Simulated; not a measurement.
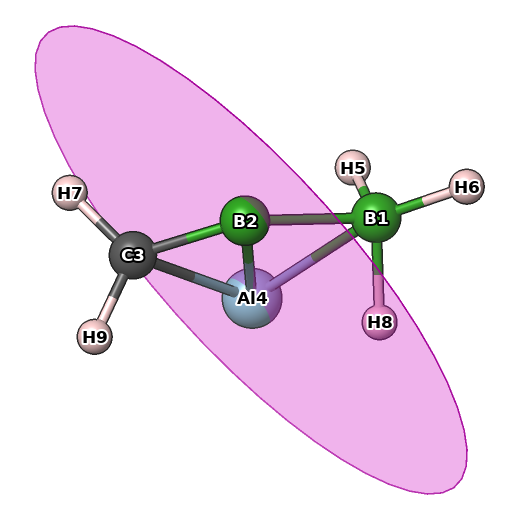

A disc through the centre of mass is drawn in. Distant atoms are faded towards the background colour. The geometry was computed by an optimisation with PBE0-D4/def2-TZVP. No frequency run is at hand to confirm it as a minimum.

### Is the plane of the disc a mirror plane of the structure?

No. The point group is Cs, with 1 mirror plane, and this plane isn't one of its mirror planes.

The PBE0-D4/def2-TZVP run behind this (9 atoms in its input) took 49 s (wall time) on 2 threads of Intel Xeon Platinum 8259CL. The host was shared, and the program was a development build.
